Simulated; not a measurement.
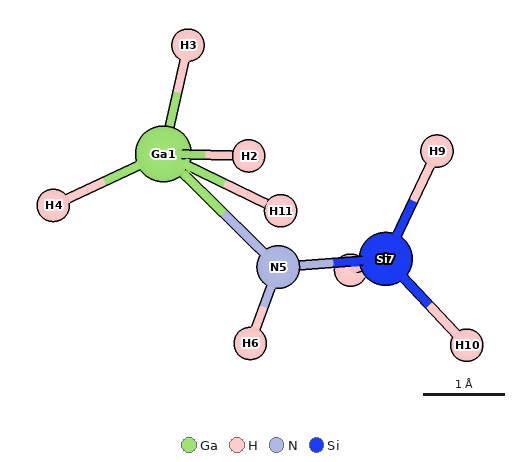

**Figure 1.** The starting structure (ball-and-stick view, seen at a tilt; atoms are numbered from 1 in the order of the input). Sticks mark near contacts. Bond lengths as drawn: Ga–H 1.56 to 1.86 Å, Ga–N 2.03 Å, H–N 1.02 Å, H–Si 1.49 to 1.50 Å and N–Si 1.76 Å.

Run report: GaSiNH$_{8}$, molecular dynamics (part 1 of 2)

- system: GaSiNH$_{8}$
- method: RKS B3LYP/def2-SVP

It belongs to a series of runs on one base structure; here: dynamics from the highest image of the converged band. Figures and captions count atoms from 1; the log counts them from 0 in places.

**Input file**
```yaml
crystal:
  periodic: [false, false, false]
  atoms:
    - { symbol: Ga, position_ang: [0.094885, -0.53375, -0.229252] }
    - { symbol: H, position_ang: [-0.544387, 0.45651, 1.201713] }
    - { symbol: H, position_ang: [1.565459, -0.066373, -0.465193] }
    - { symbol: H, position_ang: [-1.093488, -0.665973, -1.234891] }
    - { symbol: "N", position_ang: [-0.074174, -1.83228, 1.317908] }
    - { symbol: H, position_ang: [-0.924434, -2.396248, 1.257906] }
    - { symbol: Si, position_ang: [1.240913, -2.593753, 2.202426] }
    - { symbol: H, position_ang: [1.935702, -3.658568, 1.414041] }
    - { symbol: H, position_ang: [2.23324, -1.533329, 2.535982] }
    - { symbol: H, position_ang: [0.728829, -3.214893, 3.460535] }
    - { symbol: H, position_ang: [-0.435745, -0.471741, 1.547725] }
basis:
  gaussian: { orbitals: def2-SVP }
hamiltonian:
  xc: b3lyp
md:
  timestep: 0.5
  n_steps: 155
  ensemble: nve
  temperature: 300.0
  initial_velocities: maxwell_boltzmann
  seed: 7897
```

Run on 2 threads of Arm Neoverse V2, 24 GiB of memory available, shared host.

Launch command:
```bash
dft run input.yaml --threads 2 --pin off --max-ram 3072MiB --backend cpu --events-out ev --progress --plain --runs-dir out
```

**Output**
```
Engine: dft, aarch64-unknown-linux-gnu
Functional definition: B3LYP
  parameter a0 = 0.2
  parameter ax = 0.72
  parameter ac = 0.81
  exchange = (1 - a0 - ax)*slater_x + ax*b88_x + a0*exact_x
  correlation = (1 - ac)*vwn_rpa_c + ac*lyp_c
1116 factors; integrals over basis functions are off by at most 5.2e-4 eV
mean field evaluation 1: about -61860.0449 eV, gradient 5.9e1 eV
mean field evaluation 2: about -61841.5004 eV, gradient 1.0e2 eV
mean field evaluation 4: about -61866.5706 eV, gradient 5.7e0 eV
mean field evaluation 8: about -61866.6117 eV, gradient 3.0e-2 eV
mean field -61866.61167980 eV, -2273.5560445370 hartree, gradient 3.4e-5 eV, S^2 0.000000; 0 other end points of the search recorded, 0 dependent functions left out
the calculation of the forces begins
reference -61866.61197135 eV, -2273.5560552514 hartree; 30, 30 occupied and 74, 74 virtual orbitals, 1116 factors
md step     0: t =     0.00 fs  T =   300.0 K  F+E_penalty+E_count = -61866.61167980 eV  E_kin = 0.349002 eV  conserved = -61866.26267780 eV  (24 SCF iters)
these checks for a lower state are left out or cut short: starts, cluster_reference, orbital_swaps, neighbouring_geometries, increment
1116 factors; integrals over basis functions are off by at most 5.1e-4 eV
mean field evaluation 16: about -61866.6056 eV, gradient 1.3e-3 eV
mean field -61866.60776312 eV, -2273.5559006017 hartree, gradient 3.4e-5 eV, S^2 0.000000; 0 other end points of the search recorded, 0 dependent functions left out
the calculation of the forces begins
reference -61866.60805453 eV, -2273.5559113109 hartree; 30, 30 occupied and 74, 74 virtual orbitals, 1116 factors
md step     1: t =     0.50 fs  T =   296.7 K  F+E_penalty+E_count = -61866.60776312 eV  E_kin = 0.345115 eV  conserved = -61866.26264849 eV  (26 SCF iters)
[... from here on the SCF iterations and repeated set-up lines of each step are left out, up to the last step ...]
md step     2: t =     1.00 fs  T =   287.1 K  F+E_penalty+E_count = -61866.59651290 eV  E_kin = 0.333945 eV  conserved = -61866.26256752 eV  (26 SCF iters)
md step     3: t =     1.50 fs  T =   272.3 K  F+E_penalty+E_count = -61866.57920693 eV  E_kin = 0.316760 eV  conserved = -61866.26244666 eV  (26 SCF iters)
md step     4: t =     2.00 fs  T =   254.0 K  F+E_penalty+E_count = -61866.55775185 eV  E_kin = 0.295448 eV  conserved = -61866.26230401 eV  (26 SCF iters)
md step     5: t =     2.50 fs  T =   234.0 K  F+E_penalty+E_count = -61866.53439976 eV  E_kin = 0.272239 eV  conserved = -61866.26216030 eV  (23 SCF iters)
md step     6: t =     3.00 fs  T =   214.4 K  F+E_penalty+E_count = -61866.51142368 eV  E_kin = 0.249389 eV  conserved = -61866.26203511 eV  (23 SCF iters)
md step     7: t =     3.50 fs  T =   196.7 K  F+E_penalty+E_count = -61866.49080964 eV  E_kin = 0.228866 eV  conserved = -61866.26194337 eV  (23 SCF iters)
md step     8: t =     4.00 fs  T =   182.3 K  F+E_penalty+E_count = -61866.47401869 eV  E_kin = 0.212125 eV  conserved = -61866.26189371 eV  (23 SCF iters)
md step     9: t =     4.50 fs  T =   171.9 K  F+E_penalty+E_count = -61866.46185147 eV  E_kin = 0.199964 eV  conserved = -61866.26188701 eV  (23 SCF iters)
md step    10: t =     5.00 fs  T =   165.5 K  F+E_penalty+E_count = -61866.45442917 eV  E_kin = 0.192511 eV  conserved = -61866.26191786 eV  (24 SCF iters)
md step    11: t =     5.50 fs  T =   162.7 K  F+E_penalty+E_count = -61866.45127659 eV  E_kin = 0.189300 eV  conserved = -61866.26197621 eV  (24 SCF iters)
md step    12: t =     6.00 fs  T =   162.8 K  F+E_penalty+E_count = -61866.45148051 eV  E_kin = 0.189431 eV  conserved = -61866.26204936 eV  (24 SCF iters)
md step    13: t =     6.50 fs  T =   164.8 K  F+E_penalty+E_count = -61866.45389021 eV  E_kin = 0.191766 eV  conserved = -61866.26212383 eV  (24 SCF iters)
md step    14: t =     7.00 fs  T =   167.7 K  F+E_penalty+E_count = -61866.45733076 eV  E_kin = 0.195143 eV  conserved = -61866.26218739 eV  (26 SCF iters)
md step    15: t =     7.50 fs  T =   170.7 K  F+E_penalty+E_count = -61866.46080352 eV  E_kin = 0.198576 eV  conserved = -61866.26222769 eV  (26 SCF iters)
md step    16: t =     8.00 fs  T =   173.1 K  F+E_penalty+E_count = -61866.46366942 eV  E_kin = 0.201432 eV  conserved = -61866.26223718 eV  (26 SCF iters)
md step    17: t =     8.50 fs  T =   175.0 K  F+E_penalty+E_count = -61866.46579064 eV  E_kin = 0.203582 eV  conserved = -61866.26220883 eV  (26 SCF iters)
md step    18: t =     9.00 fs  T =   176.6 K  F+E_penalty+E_count = -61866.46763676 eV  E_kin = 0.205498 eV  conserved = -61866.26213860 eV  (26 SCF iters)
md step    19: t =     9.50 fs  T =   179.1 K  F+E_penalty+E_count = -61866.47033774 eV  E_kin = 0.208310 eV  conserved = -61866.26202797 eV  (26 SCF iters)
md step    20: t =    10.00 fs  T =   183.8 K  F+E_penalty+E_count = -61866.47566764 eV  E_kin = 0.213784 eV  conserved = -61866.26188332 eV  (25 SCF iters)
md step    21: t =    10.50 fs  T =   192.7 K  F+E_penalty+E_count = -61866.48595097 eV  E_kin = 0.224234 eV  conserved = -61866.26171740 eV  (25 SCF iters)
md step    22: t =    11.00 fs  T =   208.3 K  F+E_penalty+E_count = -61866.50387519 eV  E_kin = 0.242324 eV  conserved = -61866.26155166 eV  (25 SCF iters)
md step    23: t =    11.50 fs  T =   232.7 K  F+E_penalty+E_count = -61866.53218602 eV  E_kin = 0.270767 eV  conserved = -61866.26141900 eV  (25 SCF iters)
md step    24: t =    12.00 fs  T =   268.1 K  F+E_penalty+E_count = -61866.57321981 eV  E_kin = 0.311848 eV  conserved = -61866.26137187 eV  (25 SCF iters)
md step    25: t =    12.50 fs  T =   315.2 K  F+E_penalty+E_count = -61866.62817399 eV  E_kin = 0.366682 eV  conserved = -61866.26149201 eV  (25 SCF iters)
md step    26: t =    13.00 fs  T =   373.1 K  F+E_penalty+E_count = -61866.69598551 eV  E_kin = 0.434090 eV  conserved = -61866.26189577 eV  (25 SCF iters)
md step    27: t =    13.50 fs  T =   437.6 K  F+E_penalty+E_count = -61866.77177830 eV  E_kin = 0.509068 eV  conserved = -61866.26271009 eV  (25 SCF iters)
md step    28: t =    14.00 fs  T =   499.7 K  F+E_penalty+E_count = -61866.84531900 eV  E_kin = 0.581358 eV  conserved = -61866.26396128 eV  (25 SCF iters)
md step    29: t =    14.50 fs  T =   546.6 K  F+E_penalty+E_count = -61866.90116436 eV  E_kin = 0.635825 eV  conserved = -61866.26533898 eV  (24 SCF iters)
md step    30: t =    15.00 fs  T =   565.5 K  F+E_penalty+E_count = -61866.92383669 eV  E_kin = 0.657885 eV  conserved = -61866.26595183 eV  (24 SCF iters)
md step    31: t =    15.50 fs  T =   555.4 K  F+E_penalty+E_count = -61866.91073765 eV  E_kin = 0.646084 eV  conserved = -61866.26465330 eV  (24 SCF iters)
md step    32: t =    16.00 fs  T =   537.5 K  F+E_penalty+E_count = -61866.88681281 eV  E_kin = 0.625289 eV  conserved = -61866.26152372 eV  (24 SCF iters)
md step    33: t =    16.50 fs  T =   551.1 K  F+E_penalty+E_count = -61866.90022530 eV  E_kin = 0.641090 eV  conserved = -61866.25913483 eV  (24 SCF iters)
md step    34: t =    17.00 fs  T =   623.1 K  F+E_penalty+E_count = -61866.98513859 eV  E_kin = 0.724855 eV  conserved = -61866.26028356 eV  (25 SCF iters)
md step    35: t =    17.50 fs  T =   739.5 K  F+E_penalty+E_count = -61867.12439644 eV  E_kin = 0.860288 eV  conserved = -61866.26410870 eV  (25 SCF iters)
md step    36: t =    18.00 fs  T =   854.7 K  F+E_penalty+E_count = -61867.26156765 eV  E_kin = 0.994307 eV  conserved = -61866.26726046 eV  (25 SCF iters)
md step    37: t =    18.50 fs  T =   927.8 K  F+E_penalty+E_count = -61867.34734220 eV  E_kin = 1.079344 eV  conserved = -61866.26799835 eV  (25 SCF iters)
md step    38: t =    19.00 fs  T =   945.1 K  F+E_penalty+E_count = -61867.36641004 eV  E_kin = 1.099501 eV  conserved = -61866.26690897 eV  (25 SCF iters)
md step    39: t =    19.50 fs  T =   916.7 K  F+E_penalty+E_count = -61867.33161881 eV  E_kin = 1.066413 eV  conserved = -61866.26520554 eV  (25 SCF iters)
md step    40: t =    20.00 fs  T =   862.4 K  F+E_penalty+E_count = -61867.26697162 eV  E_kin = 1.003317 eV  conserved = -61866.26365419 eV  (25 SCF iters)
md step    41: t =    20.50 fs  T =   802.2 K  F+E_penalty+E_count = -61867.19569264 eV  E_kin = 0.933182 eV  conserved = -61866.26251045 eV  (25 SCF iters)
md step    42: t =    21.00 fs  T =   751.2 K  F+E_penalty+E_count = -61867.13561226 eV  E_kin = 0.873850 eV  conserved = -61866.26176210 eV  (25 SCF iters)
md step    43: t =    21.50 fs  T =   719.8 K  F+E_penalty+E_count = -61867.09874745 eV  E_kin = 0.837417 eV  conserved = -61866.26133061 eV  (25 SCF iters)
md step    44: t =    22.00 fs  T =   714.3 K  F+E_penalty+E_count = -61867.09216210 eV  E_kin = 0.830997 eV  conserved = -61866.26116479 eV  (24 SCF iters)
md step    45: t =    22.50 fs  T =   736.9 K  F+E_penalty+E_count = -61867.11857501 eV  E_kin = 0.857297 eV  conserved = -61866.26127751 eV  (25 SCF iters)
md step    46: t =    23.00 fs  T =   786.0 K  F+E_penalty+E_count = -61867.17612906 eV  E_kin = 0.914384 eV  conserved = -61866.26174555 eV  (25 SCF iters)
md step    47: t =    23.50 fs  T =   855.0 K  F+E_penalty+E_count = -61867.25732065 eV  E_kin = 0.994639 eV  conserved = -61866.26268164 eV  (25 SCF iters)
md step    48: t =    24.00 fs  T =   931.3 K  F+E_penalty+E_count = -61867.34758827 eV  E_kin = 1.083437 eV  conserved = -61866.26415165 eV  (25 SCF iters)
md step    49: t =    24.50 fs  T =   996.2 K  F+E_penalty+E_count = -61867.42490238 eV  E_kin = 1.158904 eV  conserved = -61866.26599848 eV  (25 SCF iters)
md step    50: t =    25.00 fs  T =  1027.7 K  F+E_penalty+E_count = -61867.46307830 eV  E_kin = 1.195520 eV  conserved = -61866.26755798 eV  (25 SCF iters)
md step    51: t =    25.50 fs  T =  1010.1 K  F+E_penalty+E_count = -61867.44265611 eV  E_kin = 1.175122 eV  conserved = -61866.26753411 eV  (25 SCF iters)
md step    52: t =    26.00 fs  T =   950.0 K  F+E_penalty+E_count = -61867.36990904 eV  E_kin = 1.105122 eV  conserved = -61866.26478745 eV  (25 SCF iters)
md step    53: t =    26.50 fs  T =   885.7 K  F+E_penalty+E_count = -61867.29077309 eV  E_kin = 1.030385 eV  conserved = -61866.26038849 eV  (25 SCF iters)
md step    54: t =    27.00 fs  T =   871.2 K  F+E_penalty+E_count = -61867.27173220 eV  E_kin = 1.013534 eV  conserved = -61866.25819815 eV  (25 SCF iters)
md step    55: t =    27.50 fs  T =   931.8 K  F+E_penalty+E_count = -61867.34463225 eV  E_kin = 1.083989 eV  conserved = -61866.26064356 eV  (25 SCF iters)
md step    56: t =    28.00 fs  T =  1038.8 K  F+E_penalty+E_count = -61867.47367829 eV  E_kin = 1.208453 eV  conserved = -61866.26522572 eV  (25 SCF iters)
md step    57: t =    28.50 fs  T =  1135.7 K  F+E_penalty+E_count = -61867.58933266 eV  E_kin = 1.321216 eV  conserved = -61866.26811640 eV  (25 SCF iters)
md step    58: t =    29.00 fs  T =  1182.0 K  F+E_penalty+E_count = -61867.64328474 eV  E_kin = 1.375013 eV  conserved = -61866.26827211 eV  (25 SCF iters)
md step    59: t =    29.50 fs  T =  1169.5 K  F+E_penalty+E_count = -61867.62737226 eV  E_kin = 1.360577 eV  conserved = -61866.26679525 eV  (25 SCF iters)
md step    60: t =    30.00 fs  T =  1113.4 K  F+E_penalty+E_count = -61867.56018213 eV  E_kin = 1.295252 eV  conserved = -61866.26493007 eV  (25 SCF iters)
md step    61: t =    30.50 fs  T =  1036.1 K  F+E_penalty+E_count = -61867.46870150 eV  E_kin = 1.205380 eV  conserved = -61866.26332142 eV  (25 SCF iters)
md step    62: t =    31.00 fs  T =   958.9 K  F+E_penalty+E_count = -61867.37763695 eV  E_kin = 1.115490 eV  conserved = -61866.26214648 eV  (25 SCF iters)
md step    63: t =    31.50 fs  T =   897.7 K  F+E_penalty+E_count = -61867.30572482 eV  E_kin = 1.044333 eV  conserved = -61866.26139206 eV  (23 SCF iters)
md step    64: t =    32.00 fs  T =   863.3 K  F+E_penalty+E_count = -61867.26528423 eV  E_kin = 1.004264 eV  conserved = -61866.26102068 eV  (24 SCF iters)
md step    65: t =    32.50 fs  T =   860.8 K  F+E_penalty+E_count = -61867.26245055 eV  E_kin = 1.001410 eV  conserved = -61866.26104052 eV  (24 SCF iters)
md step    66: t =    33.00 fs  T =   890.0 K  F+E_penalty+E_count = -61867.29693813 eV  E_kin = 1.035418 eV  conserved = -61866.26151987 eV  (23 SCF iters)
md step    67: t =    33.50 fs  T =   944.3 K  F+E_penalty+E_count = -61867.36106720 eV  E_kin = 1.098502 eV  conserved = -61866.26256566 eV  (23 SCF iters)
md step    68: t =    34.00 fs  T =  1009.4 K  F+E_penalty+E_count = -61867.43846832 eV  E_kin = 1.174238 eV  conserved = -61866.26422991 eV  (23 SCF iters)
md step    69: t =    34.50 fs  T =  1063.9 K  F+E_penalty+E_count = -61867.50399068 eV  E_kin = 1.237702 eV  conserved = -61866.26628849 eV  (23 SCF iters)
md step    70: t =    35.00 fs  T =  1083.3 K  F+E_penalty+E_count = -61867.52816700 eV  E_kin = 1.260268 eV  conserved = -61866.26789948 eV  (23 SCF iters)
md step    71: t =    35.50 fs  T =  1051.5 K  F+E_penalty+E_count = -61867.49074001 eV  E_kin = 1.223201 eV  conserved = -61866.26753862 eV  (23 SCF iters)
md step    72: t =    36.00 fs  T =   978.4 K  F+E_penalty+E_count = -61867.40239819 eV  E_kin = 1.138183 eV  conserved = -61866.26421524 eV  (24 SCF iters)
md step    73: t =    36.50 fs  T =   907.5 K  F+E_penalty+E_count = -61867.31559132 eV  E_kin = 1.055711 eV  conserved = -61866.25988058 eV  (24 SCF iters)
md step    74: t =    37.00 fs  T =   889.2 K  F+E_penalty+E_count = -61867.29336777 eV  E_kin = 1.034426 eV  conserved = -61866.25894171 eV  (24 SCF iters)
md step    75: t =    37.50 fs  T =   933.5 K  F+E_penalty+E_count = -61867.34864664 eV  E_kin = 1.086032 eV  conserved = -61866.26261418 eV  (24 SCF iters)
md step    76: t =    38.00 fs  T =   998.4 K  F+E_penalty+E_count = -61867.42843382 eV  E_kin = 1.161436 eV  conserved = -61866.26699823 eV  (24 SCF iters)
md step    77: t =    38.50 fs  T =  1029.8 K  F+E_penalty+E_count = -61867.46666102 eV  E_kin = 1.198055 eV  conserved = -61866.26860634 eV  (23 SCF iters)
md step    78: t =    39.00 fs  T =  1003.6 K  F+E_penalty+E_count = -61867.43497964 eV  E_kin = 1.167511 eV  conserved = -61866.26746851 eV  (24 SCF iters)
md step    79: t =    39.50 fs  T =   929.2 K  F+E_penalty+E_count = -61867.34623345 eV  E_kin = 1.081014 eV  conserved = -61866.26521930 eV  (24 SCF iters)
md step    80: t =    40.00 fs  T =   833.1 K  F+E_penalty+E_count = -61867.23229900 eV  E_kin = 0.969196 eV  conserved = -61866.26310347 eV  (24 SCF iters)
md step    81: t =    40.50 fs  T =   742.2 K  F+E_penalty+E_count = -61867.12505139 eV  E_kin = 0.863450 eV  conserved = -61866.26160097 eV  (24 SCF iters)
md step    82: t =    41.00 fs  T =   676.7 K  F+E_penalty+E_count = -61867.04800260 eV  E_kin = 0.787250 eV  conserved = -61866.26075237 eV  (24 SCF iters)
md step    83: t =    41.50 fs  T =   648.5 K  F+E_penalty+E_count = -61867.01484610 eV  E_kin = 0.754384 eV  conserved = -61866.26046254 eV  (24 SCF iters)
md step    84: t =    42.00 fs  T =   661.7 K  F+E_penalty+E_count = -61867.03045912 eV  E_kin = 0.769811 eV  conserved = -61866.26064837 eV  (24 SCF iters)
md step    85: t =    42.50 fs  T =   714.1 K  F+E_penalty+E_count = -61867.09201299 eV  E_kin = 0.830733 eV  conserved = -61866.26128046 eV  (24 SCF iters)
md step    86: t =    43.00 fs  T =   796.9 K  F+E_penalty+E_count = -61867.18942537 eV  E_kin = 0.927041 eV  conserved = -61866.26238426 eV  (23 SCF iters)
md step    87: t =    43.50 fs  T =   894.9 K  F+E_penalty+E_count = -61867.30513270 eV  E_kin = 1.041125 eV  conserved = -61866.26400767 eV  (24 SCF iters)
md step    88: t =    44.00 fs  T =   986.5 K  F+E_penalty+E_count = -61867.41379382 eV  E_kin = 1.147689 eV  conserved = -61866.26610486 eV  (24 SCF iters)
md step    89: t =    44.50 fs  T =  1044.9 K  F+E_penalty+E_count = -61867.48380988 eV  E_kin = 1.215533 eV  conserved = -61866.26827723 eV  (24 SCF iters)
md step    90: t =    45.00 fs  T =  1044.4 K  F+E_penalty+E_count = -61867.48448397 eV  E_kin = 1.215030 eV  conserved = -61866.26945428 eV  (24 SCF iters)
md step    91: t =    45.50 fs  T =   975.4 K  F+E_penalty+E_count = -61867.40278652 eV  E_kin = 1.134725 eV  conserved = -61866.26806119 eV  (24 SCF iters)
md step    92: t =    46.00 fs  T =   860.9 K  F+E_penalty+E_count = -61867.26522154 eV  E_kin = 1.001562 eV  conserved = -61866.26365913 eV  (24 SCF iters)
md step    93: t =    46.50 fs  T =   757.5 K  F+E_penalty+E_count = -61867.14029682 eV  E_kin = 0.881193 eV  conserved = -61866.25910333 eV  (24 SCF iters)
md step    94: t =    47.00 fs  T =   719.0 K  F+E_penalty+E_count = -61867.09510524 eV  E_kin = 0.836426 eV  conserved = -61866.25867898 eV  (23 SCF iters)
md step    95: t =    47.50 fs  T =   750.9 K  F+E_penalty+E_count = -61867.13603584 eV  E_kin = 0.873593 eV  conserved = -61866.26244271 eV  (24 SCF iters)
md step    96: t =    48.00 fs  T =   809.2 K  F+E_penalty+E_count = -61867.20761515 eV  E_kin = 0.941320 eV  conserved = -61866.26629552 eV  (24 SCF iters)
md step    97: t =    48.50 fs  T =   843.6 K  F+E_penalty+E_count = -61867.24895493 eV  E_kin = 0.981406 eV  conserved = -61866.26754854 eV  (25 SCF iters)
md step    98: t =    49.00 fs  T =   832.4 K  F+E_penalty+E_count = -61867.23502530 eV  E_kin = 0.968409 eV  conserved = -61866.26661671 eV  (25 SCF iters)
md step    99: t =    49.50 fs  T =   782.0 K  F+E_penalty+E_count = -61867.17465238 eV  E_kin = 0.909733 eV  conserved = -61866.26491933 eV  (25 SCF iters)
md step   100: t =    50.00 fs  T =   711.4 K  F+E_penalty+E_count = -61867.09093303 eV  E_kin = 0.827562 eV  conserved = -61866.26337114 eV  (25 SCF iters)
md step   101: t =    50.50 fs  T =   640.0 K  F+E_penalty+E_count = -61867.00680604 eV  E_kin = 0.744542 eV  conserved = -61866.26226440 eV  (25 SCF iters)
md step   102: t =    51.00 fs  T =   582.7 K  F+E_penalty+E_count = -61866.93951486 eV  E_kin = 0.677928 eV  conserved = -61866.26158681 eV  (25 SCF iters)
md step   103: t =    51.50 fs  T =   549.0 K  F+E_penalty+E_count = -61866.89997884 eV  E_kin = 0.638707 eV  conserved = -61866.26127189 eV  (25 SCF iters)
md step   104: t =    52.00 fs  T =   543.3 K  F+E_penalty+E_count = -61866.89339335 eV  E_kin = 0.632091 eV  conserved = -61866.26130276 eV  (25 SCF iters)
md step   105: t =    52.50 fs  T =   565.3 K  F+E_penalty+E_count = -61866.91931982 eV  E_kin = 0.657581 eV  conserved = -61866.26173835 eV  (25 SCF iters)
md step   106: t =    53.00 fs  T =   608.7 K  F+E_penalty+E_count = -61866.97081294 eV  E_kin = 0.708118 eV  conserved = -61866.26269519 eV  (25 SCF iters)
md step   107: t =    53.50 fs  T =   660.7 K  F+E_penalty+E_count = -61867.03290670 eV  E_kin = 0.768635 eV  conserved = -61866.26427179 eV  (25 SCF iters)
md step   108: t =    54.00 fs  T =   700.9 K  F+E_penalty+E_count = -61867.08170491 eV  E_kin = 0.815334 eV  conserved = -61866.26637041 eV  (25 SCF iters)
md step   109: t =    54.50 fs  T =   703.6 K  F+E_penalty+E_count = -61867.08692971 eV  E_kin = 0.818570 eV  conserved = -61866.26836014 eV  (25 SCF iters)
md step   110: t =    55.00 fs  T =   648.0 K  F+E_penalty+E_count = -61867.02264046 eV  E_kin = 0.753814 eV  conserved = -61866.26882648 eV  (25 SCF iters)
md step   111: t =    55.50 fs  T =   534.9 K  F+E_penalty+E_count = -61866.88849264 eV  E_kin = 0.622245 eV  conserved = -61866.26624806 eV  (25 SCF iters)
md step   112: t =    56.00 fs  T =   402.3 K  F+E_penalty+E_count = -61866.72930622 eV  E_kin = 0.467971 eV  conserved = -61866.26133479 eV  (25 SCF iters)
md step   113: t =    56.50 fs  T =   311.3 K  F+E_penalty+E_count = -61866.62040504 eV  E_kin = 0.362176 eV  conserved = -61866.25822870 eV  (25 SCF iters)
md step   114: t =    57.00 fs  T =   299.0 K  F+E_penalty+E_count = -61866.60789251 eV  E_kin = 0.347877 eV  conserved = -61866.26001513 eV  (25 SCF iters)
md step   115: t =    57.50 fs  T =   345.9 K  F+E_penalty+E_count = -61866.66660198 eV  E_kin = 0.402413 eV  conserved = -61866.26418945 eV  (25 SCF iters)
```

Run time: the B3LYP/def2-SVP dynamics run behind this (11 atoms in its input) took 7.5 min of wall time on 2 threads of Arm Neoverse V2. The machine was shared with other jobs. The program was a development build.
